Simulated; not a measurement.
Run report: AlH2Cl2, molecular dynamics (part 1 of 3)

AlH2Cl2, multiplicity 2, computed with UKS B3LYP-D4/def2-SVP.

It belongs to a series of runs on one base structure; here: dynamics from the highest image of the converged band.

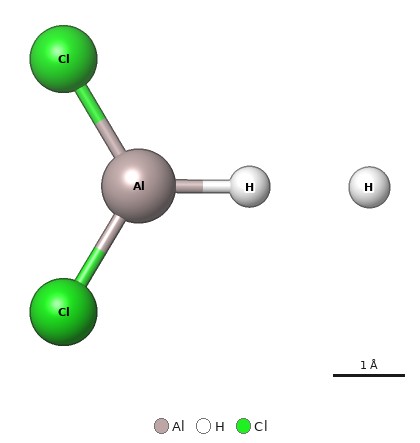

The input geometry (ball-and-stick view, seen on its broad side). Sticks mark near contacts. Bond lengths as drawn: Al–Cl 2.10 Å and Al–H 1.58 Å.

The input:
```yaml
crystal:
  periodic: [false, false, false]
  atoms:
    - { symbol: Al, position_ang: [0.0, 0.0, -0.07692] }
    - { symbol: H, position_ang: [0.0, 0.0, 1.507265] }
    - { symbol: Cl, position_ang: [1.802372, 0.0, -1.150769] }
    - { symbol: Cl, position_ang: [-1.802372, 0.0, -1.150769] }
    - { symbol: H, position_ang: [0.0, 0.0, 3.221192] }
magnetization:
  spin_polarized: true
  initial_magnetization: 1
basis:
  gaussian: { orbitals: def2-SVP }
hamiltonian:
  xc: b3lyp
  dispersion: d4
md:
  timestep: 0.5
  n_steps: 200
  ensemble: nve
  temperature: 300.0
  initial_velocities: maxwell_boltzmann
  seed: 2937
```

Launched with:
```bash
dft run input.yaml --threads 1 --pin off --max-ram 2048MiB --backend cpu --events-out ev --progress --plain --runs-dir out
```

Log:
```
Engine: dft, aarch64-unknown-linux-gnu
Functional definition: B3LYP
  parameter a0 = 0.2
  parameter ax = 0.72
  parameter ac = 0.81
  exchange = (1 - a0 - ax)*slater_x + ax*b88_x + a0*exact_x
  correlation = (1 - ac)*vwn_rpa_c + ac*lyp_c
620 factors; integrals over basis functions are off by at most 6.0e-4 eV
mean field evaluation 1: about -31666.2497 eV, gradient 1.2e1 eV
mean field evaluation 2: about -31666.3082 eV, gradient 1.3e1 eV
mean field evaluation 4: about -31667.1444 eV, gradient 3.8e-1 eV
mean field evaluation 8: about -31667.1526 eV, gradient 2.7e-2 eV
mean field evaluation 16: about -31667.1526 eV, gradient 7.8e-5 eV
mean field -31667.15259508 eV, -1163.7463931021 hartree, gradient 7.8e-5 eV, S^2 0.751980; 0 other end points of the search recorded, 0 dependent functions left out
the calculation of the forces begins
reference -31667.15284817 eV, -1163.7464024029 hartree; 25, 24 occupied and 39, 40 virtual orbitals, 620 factors
md step     0: t =     0.00 fs  T =   300.0 K  F+E_penalty+E_count = -31667.32162574 eV  E_kin = 0.116334 eV  conserved = -31667.20529174 eV  (28 SCF iters)
these checks for a lower state are left out or cut short: starts, cluster_reference, orbital_swaps, neighbouring_geometries, increment
620 factors; integrals over basis functions are off by at most 5.8e-4 eV
mean field -31667.15193072 eV, -1163.7463686874 hartree, gradient 1.7e-5 eV, S^2 0.751788; 0 other end points of the search recorded, 0 dependent functions left out
the calculation of the forces begins
reference -31667.15218387 eV, -1163.7463779904 hartree; 25, 24 occupied and 39, 40 virtual orbitals, 620 factors
md step     1: t =     0.50 fs  T =   298.1 K  F+E_penalty+E_count = -31667.32089498 eV  E_kin = 0.115597 eV  conserved = -31667.20529844 eV  (25 SCF iters)
[... from here on the SCF iterations and repeated set-up lines of each step are left out, up to the last step ...]
md step     2: t =     1.00 fs  T =   292.8 K  F+E_penalty+E_count = -31667.31885035 eV  E_kin = 0.113556 eV  conserved = -31667.20529481 eV  (25 SCF iters)
md step     3: t =     1.50 fs  T =   284.5 K  F+E_penalty+E_count = -31667.31558996 eV  E_kin = 0.110310 eV  conserved = -31667.20528029 eV  (26 SCF iters)
md step     4: t =     2.00 fs  T =   273.7 K  F+E_penalty+E_count = -31667.31138149 eV  E_kin = 0.106126 eV  conserved = -31667.20525554 eV  (26 SCF iters)
md step     5: t =     2.50 fs  T =   261.5 K  F+E_penalty+E_count = -31667.30664505 eV  E_kin = 0.101421 eV  conserved = -31667.20522386 eV  (26 SCF iters)
md step     6: t =     3.00 fs  T =   249.4 K  F+E_penalty+E_count = -31667.30190123 eV  E_kin = 0.096711 eV  conserved = -31667.20519019 eV  (26 SCF iters)
md step     7: t =     3.50 fs  T =   238.6 K  F+E_penalty+E_count = -31667.29769236 eV  E_kin = 0.092532 eV  conserved = -31667.20516073 eV  (24 SCF iters)
md step     8: t =     4.00 fs  T =   230.4 K  F+E_penalty+E_count = -31667.29448820 eV  E_kin = 0.089347 eV  conserved = -31667.20514125 eV  (25 SCF iters)
md step     9: t =     4.50 fs  T =   225.5 K  F+E_penalty+E_count = -31667.29259766 eV  E_kin = 0.087462 eV  conserved = -31667.20513580 eV  (24 SCF iters)
md step    10: t =     5.00 fs  T =   224.3 K  F+E_penalty+E_count = -31667.29210720 eV  E_kin = 0.086962 eV  conserved = -31667.20514564 eV  (24 SCF iters)
md step    11: t =     5.50 fs  T =   226.1 K  F+E_penalty+E_count = -31667.29286207 eV  E_kin = 0.087693 eV  conserved = -31667.20516883 eV  (24 SCF iters)
md step    12: t =     6.00 fs  T =   230.3 K  F+E_penalty+E_count = -31667.29449594 eV  E_kin = 0.089295 eV  conserved = -31667.20520091 eV  (23 SCF iters)
md step    13: t =     6.50 fs  T =   235.4 K  F+E_penalty+E_count = -31667.29650088 eV  E_kin = 0.091265 eV  conserved = -31667.20523581 eV  (24 SCF iters)
md step    14: t =     7.00 fs  T =   240.0 K  F+E_penalty+E_count = -31667.29832109 eV  E_kin = 0.093054 eV  conserved = -31667.20526726 eV  (24 SCF iters)
md step    15: t =     7.50 fs  T =   242.8 K  F+E_penalty+E_count = -31667.29944904 eV  E_kin = 0.094158 eV  conserved = -31667.20529058 eV  (24 SCF iters)
md step    16: t =     8.00 fs  T =   242.9 K  F+E_penalty+E_count = -31667.29950285 eV  E_kin = 0.094200 eV  conserved = -31667.20530240 eV  (23 SCF iters)
md step    17: t =     8.50 fs  T =   239.8 K  F+E_penalty+E_count = -31667.29827670 eV  E_kin = 0.092974 eV  conserved = -31667.20530232 eV  (24 SCF iters)
md step    18: t =     9.00 fs  T =   233.3 K  F+E_penalty+E_count = -31667.29575509 eV  E_kin = 0.090464 eV  conserved = -31667.20529103 eV  (24 SCF iters)
md step    19: t =     9.50 fs  T =   223.9 K  F+E_penalty+E_count = -31667.29210037 eV  E_kin = 0.086829 eV  conserved = -31667.20527091 eV  (24 SCF iters)
md step    20: t =    10.00 fs  T =   212.4 K  F+E_penalty+E_count = -31667.28761727 eV  E_kin = 0.082372 eV  conserved = -31667.20524503 eV  (24 SCF iters)
md step    21: t =    10.50 fs  T =   199.8 K  F+E_penalty+E_count = -31667.28270554 eV  E_kin = 0.077489 eV  conserved = -31667.20521660 eV  (24 SCF iters)
md step    22: t =    11.00 fs  T =   187.3 K  F+E_penalty+E_count = -31667.27780916 eV  E_kin = 0.072621 eV  conserved = -31667.20518866 eV  (28 SCF iters)
md step    23: t =    11.50 fs  T =   175.9 K  F+E_penalty+E_count = -31667.27336773 eV  E_kin = 0.068204 eV  conserved = -31667.20516379 eV  (24 SCF iters)
md step    24: t =    12.00 fs  T =   166.7 K  F+E_penalty+E_count = -31667.26977434 eV  E_kin = 0.064630 eV  conserved = -31667.20514422 eV  (22 SCF iters)
md step    25: t =    12.50 fs  T =   160.4 K  F+E_penalty+E_count = -31667.26734110 eV  E_kin = 0.062210 eV  conserved = -31667.20513135 eV  (22 SCF iters)
md step    26: t =    13.00 fs  T =   157.7 K  F+E_penalty+E_count = -31667.26627382 eV  E_kin = 0.061148 eV  conserved = -31667.20512615 eV  (24 SCF iters)
md step    27: t =    13.50 fs  T =   158.7 K  F+E_penalty+E_count = -31667.26665493 eV  E_kin = 0.061526 eV  conserved = -31667.20512930 eV  (24 SCF iters)
md step    28: t =    14.00 fs  T =   163.2 K  F+E_penalty+E_count = -31667.26843456 eV  E_kin = 0.063294 eV  conserved = -31667.20514077 eV  (24 SCF iters)
md step    29: t =    14.50 fs  T =   170.9 K  F+E_penalty+E_count = -31667.27143137 eV  E_kin = 0.066271 eV  conserved = -31667.20515995 eV  (25 SCF iters)
md step    30: t =    15.00 fs  T =   180.9 K  F+E_penalty+E_count = -31667.27534322 eV  E_kin = 0.070158 eV  conserved = -31667.20518553 eV  (25 SCF iters)
md step    31: t =    15.50 fs  T =   192.3 K  F+E_penalty+E_count = -31667.27976939 eV  E_kin = 0.074554 eV  conserved = -31667.20521541 eV  (25 SCF iters)
md step    32: t =    16.00 fs  T =   203.7 K  F+E_penalty+E_count = -31667.28424545 eV  E_kin = 0.078999 eV  conserved = -31667.20524663 eV  (25 SCF iters)
md step    33: t =    16.50 fs  T =   214.1 K  F+E_penalty+E_count = -31667.28829092 eV  E_kin = 0.083015 eV  conserved = -31667.20527570 eV  (24 SCF iters)
md step    34: t =    17.00 fs  T =   222.2 K  F+E_penalty+E_count = -31667.29146681 eV  E_kin = 0.086169 eV  conserved = -31667.20529826 eV  (25 SCF iters)
md step    35: t =    17.50 fs  T =   227.3 K  F+E_penalty+E_count = -31667.29343996 eV  E_kin = 0.088129 eV  conserved = -31667.20531047 eV  (25 SCF iters)
md step    36: t =    18.00 fs  T =   228.8 K  F+E_penalty+E_count = -31667.29404326 eV  E_kin = 0.088734 eV  conserved = -31667.20530967 eV  (25 SCF iters)
md step    37: t =    18.50 fs  T =   227.0 K  F+E_penalty+E_count = -31667.29331946 eV  E_kin = 0.088025 eV  conserved = -31667.20529409 eV  (25 SCF iters)
md step    38: t =    19.00 fs  T =   222.5 K  F+E_penalty+E_count = -31667.29153975 eV  E_kin = 0.086275 eV  conserved = -31667.20526517 eV  (24 SCF iters)
md step    39: t =    19.50 fs  T =   216.5 K  F+E_penalty+E_count = -31667.28918092 eV  E_kin = 0.083954 eV  conserved = -31667.20522695 eV  (24 SCF iters)
md step    40: t =    20.00 fs  T =   210.6 K  F+E_penalty+E_count = -31667.28686005 eV  E_kin = 0.081674 eV  conserved = -31667.20518583 eV  (25 SCF iters)
md step    41: t =    20.50 fs  T =   206.5 K  F+E_penalty+E_count = -31667.28523163 eV  E_kin = 0.080082 eV  conserved = -31667.20514939 eV  (23 SCF iters)
md step    42: t =    21.00 fs  T =   205.6 K  F+E_penalty+E_count = -31667.28486612 eV  E_kin = 0.079740 eV  conserved = -31667.20512604 eV  (24 SCF iters)
md step    43: t =    21.50 fs  T =   208.9 K  F+E_penalty+E_count = -31667.28613125 eV  E_kin = 0.081011 eV  conserved = -31667.20512054 eV  (23 SCF iters)
md step    44: t =    22.00 fs  T =   216.6 K  F+E_penalty+E_count = -31667.28911314 eV  E_kin = 0.083979 eV  conserved = -31667.20513440 eV  (23 SCF iters)
md step    45: t =    22.50 fs  T =   228.0 K  F+E_penalty+E_count = -31667.29359227 eV  E_kin = 0.088427 eV  conserved = -31667.20516489 eV  (25 SCF iters)
md step    46: t =    23.00 fs  T =   242.1 K  F+E_penalty+E_count = -31667.29908460 eV  E_kin = 0.093878 eV  conserved = -31667.20520692 eV  (28 SCF iters)
md step    47: t =    23.50 fs  T =   257.1 K  F+E_penalty+E_count = -31667.30493128 eV  E_kin = 0.099680 eV  conserved = -31667.20525131 eV  (24 SCF iters)
md step    48: t =    24.00 fs  T =   271.1 K  F+E_penalty+E_count = -31667.31042463 eV  E_kin = 0.105134 eV  conserved = -31667.20529078 eV  (24 SCF iters)
md step    49: t =    24.50 fs  T =   282.7 K  F+E_penalty+E_count = -31667.31492724 eV  E_kin = 0.109608 eV  conserved = -31667.20531934 eV  (23 SCF iters)
md step    50: t =    25.00 fs  T =   290.5 K  F+E_penalty+E_count = -31667.31796872 eV  E_kin = 0.112635 eV  conserved = -31667.20533354 eV  (23 SCF iters)
md step    51: t =    25.50 fs  T =   293.9 K  F+E_penalty+E_count = -31667.31930170 eV  E_kin = 0.113969 eV  conserved = -31667.20533255 eV  (23 SCF iters)
md step    52: t =    26.00 fs  T =   292.9 K  F+E_penalty+E_count = -31667.31891566 eV  E_kin = 0.113597 eV  conserved = -31667.20531846 eV  (23 SCF iters)
md step    53: t =    26.50 fs  T =   288.1 K  F+E_penalty+E_count = -31667.31701171 eV  E_kin = 0.111717 eV  conserved = -31667.20529435 eV  (23 SCF iters)
md step    54: t =    27.00 fs  T =   280.3 K  F+E_penalty+E_count = -31667.31395404 eV  E_kin = 0.108690 eV  conserved = -31667.20526419 eV  (23 SCF iters)
md step    55: t =    27.50 fs  T =   270.7 K  F+E_penalty+E_count = -31667.31020755 eV  E_kin = 0.104975 eV  conserved = -31667.20523207 eV  (24 SCF iters)
md step    56: t =    28.00 fs  T =   260.6 K  F+E_penalty+E_count = -31667.30627363 eV  E_kin = 0.101072 eV  conserved = -31667.20520162 eV  (24 SCF iters)
md step    57: t =    28.50 fs  T =   251.3 K  F+E_penalty+E_count = -31667.30263155 eV  E_kin = 0.097456 eV  conserved = -31667.20517579 eV  (24 SCF iters)
md step    58: t =    29.00 fs  T =   243.8 K  F+E_penalty+E_count = -31667.29968991 eV  E_kin = 0.094533 eV  conserved = -31667.20515682 eV  (25 SCF iters)
md step    59: t =    29.50 fs  T =   238.8 K  F+E_penalty+E_count = -31667.29774984 eV  E_kin = 0.092604 eV  conserved = -31667.20514619 eV  (24 SCF iters)
md step    60: t =    30.00 fs  T =   236.8 K  F+E_penalty+E_count = -31667.29698032 eV  E_kin = 0.091836 eV  conserved = -31667.20514464 eV  (24 SCF iters)
md step    61: t =    30.50 fs  T =   237.9 K  F+E_penalty+E_count = -31667.29740527 eV  E_kin = 0.092253 eV  conserved = -31667.20515230 eV  (25 SCF iters)
md step    62: t =    31.00 fs  T =   241.7 K  F+E_penalty+E_count = -31667.29890190 eV  E_kin = 0.093733 eV  conserved = -31667.20516858 eV  (25 SCF iters)
md step    63: t =    31.50 fs  T =   247.6 K  F+E_penalty+E_count = -31667.30121065 eV  E_kin = 0.096018 eV  conserved = -31667.20519217 eV  (25 SCF iters)
md step    64: t =    32.00 fs  T =   254.6 K  F+E_penalty+E_count = -31667.30395719 eV  E_kin = 0.098736 eV  conserved = -31667.20522099 eV  (24 SCF iters)
md step    65: t =    32.50 fs  T =   261.6 K  F+E_penalty+E_count = -31667.30668703 eV  E_kin = 0.101435 eV  conserved = -31667.20525212 eV  (24 SCF iters)
md step    66: t =    33.00 fs  T =   267.2 K  F+E_penalty+E_count = -31667.30891290 eV  E_kin = 0.103631 eV  conserved = -31667.20528196 eV  (24 SCF iters)
md step    67: t =    33.50 fs  T =   270.4 K  F+E_penalty+E_count = -31667.31017325 eV  E_kin = 0.104867 eV  conserved = -31667.20530635 eV  (25 SCF iters)
md step    68: t =    34.00 fs  T =   270.2 K  F+E_penalty+E_count = -31667.31009766 eV  E_kin = 0.104777 eV  conserved = -31667.20532111 eV  (25 SCF iters)
md step    69: t =    34.50 fs  T =   266.0 K  F+E_penalty+E_count = -31667.30847200 eV  E_kin = 0.103149 eV  conserved = -31667.20532301 eV  (24 SCF iters)
md step    70: t =    35.00 fs  T =   257.8 K  F+E_penalty+E_count = -31667.30529032 eV  E_kin = 0.099981 eV  conserved = -31667.20530966 eV  (28 SCF iters)
md step    71: t =    35.50 fs  T =   246.3 K  F+E_penalty+E_count = -31667.30078421 eV  E_kin = 0.095503 eV  conserved = -31667.20528168 eV  (24 SCF iters)
md step    72: t =    36.00 fs  T =   232.5 K  F+E_penalty+E_count = -31667.29541253 eV  E_kin = 0.090170 eV  conserved = -31667.20524237 eV  (24 SCF iters)
md step    73: t =    36.50 fs  T =   218.2 K  F+E_penalty+E_count = -31667.28980756 eV  E_kin = 0.084610 eV  conserved = -31667.20519780 eV  (24 SCF iters)
md step    74: t =    37.00 fs  T =   205.1 K  F+E_penalty+E_count = -31667.28467826 eV  E_kin = 0.079523 eV  conserved = -31667.20515540 eV  (24 SCF iters)
md step    75: t =    37.50 fs  T =   194.9 K  F+E_penalty+E_count = -31667.28068869 eV  E_kin = 0.075564 eV  conserved = -31667.20512430 eV  (21 SCF iters)
md step    76: t =    38.00 fs  T =   188.8 K  F+E_penalty+E_count = -31667.27832911 eV  E_kin = 0.073219 eV  conserved = -31667.20511035 eV  (20 SCF iters)
md step    77: t =    38.50 fs  T =   187.5 K  F+E_penalty+E_count = -31667.27781991 eV  E_kin = 0.072704 eV  conserved = -31667.20511640 eV  (21 SCF iters)
md step    78: t =    39.00 fs  T =   190.6 K  F+E_penalty+E_count = -31667.27906668 eV  E_kin = 0.073926 eV  conserved = -31667.20514110 eV  (21 SCF iters)
md step    79: t =    39.50 fs  T =   197.3 K  F+E_penalty+E_count = -31667.28168185 eV  E_kin = 0.076502 eV  conserved = -31667.20517987 eV  (21 SCF iters)
md step    80: t =    40.00 fs  T =   205.9 K  F+E_penalty+E_count = -31667.28506300 eV  E_kin = 0.079839 eV  conserved = -31667.20522366 eV  (23 SCF iters)
md step    81: t =    40.50 fs  T =   214.7 K  F+E_penalty+E_count = -31667.28851585 eV  E_kin = 0.083251 eV  conserved = -31667.20526476 eV  (23 SCF iters)
md step    82: t =    41.00 fs  T =   222.0 K  F+E_penalty+E_count = -31667.29137976 eV  E_kin = 0.086083 eV  conserved = -31667.20529661 eV  (23 SCF iters)
md step    83: t =    41.50 fs  T =   226.5 K  F+E_penalty+E_count = -31667.29313617 eV  E_kin = 0.087821 eV  conserved = -31667.20531472 eV  (23 SCF iters)
md step    84: t =    42.00 fs  T =   227.4 K  F+E_penalty+E_count = -31667.29347930 eV  E_kin = 0.088162 eV  conserved = -31667.20531741 eV  (23 SCF iters)
md step    85: t =    42.50 fs  T =   224.4 K  F+E_penalty+E_count = -31667.29234255 eV  E_kin = 0.087036 eV  conserved = -31667.20530634 eV  (22 SCF iters)
md step    86: t =    43.00 fs  T =   218.2 K  F+E_penalty+E_count = -31667.28988344 eV  E_kin = 0.084598 eV  conserved = -31667.20528577 eV  (23 SCF iters)
md step    87: t =    43.50 fs  T =   209.3 K  F+E_penalty+E_count = -31667.28643335 eV  E_kin = 0.081177 eV  conserved = -31667.20525648 eV  (22 SCF iters)
md step    88: t =    44.00 fs  T =   199.1 K  F+E_penalty+E_count = -31667.28244513 eV  E_kin = 0.077221 eV  conserved = -31667.20522434 eV  (24 SCF iters)
md step    89: t =    44.50 fs  T =   188.8 K  F+E_penalty+E_count = -31667.27842003 eV  E_kin = 0.073227 eV  conserved = -31667.20519327 eV  (23 SCF iters)
md step    90: t =    45.00 fs  T =   179.7 K  F+E_penalty+E_count = -31667.27484697 eV  E_kin = 0.069680 eV  conserved = -31667.20516652 eV  (21 SCF iters)
md step    91: t =    45.50 fs  T =   172.8 K  F+E_penalty+E_count = -31667.27214966 eV  E_kin = 0.067003 eV  conserved = -31667.20514656 eV  (21 SCF iters)
```

The B3LYP-D4/def2-SVP dynamics run behind this (5 atoms in its input) took 11 min of wall time on one thread of Arm Neoverse V1, with a peak memory of 0.16 GiB. The host was shared with other jobs. The program was a development build.
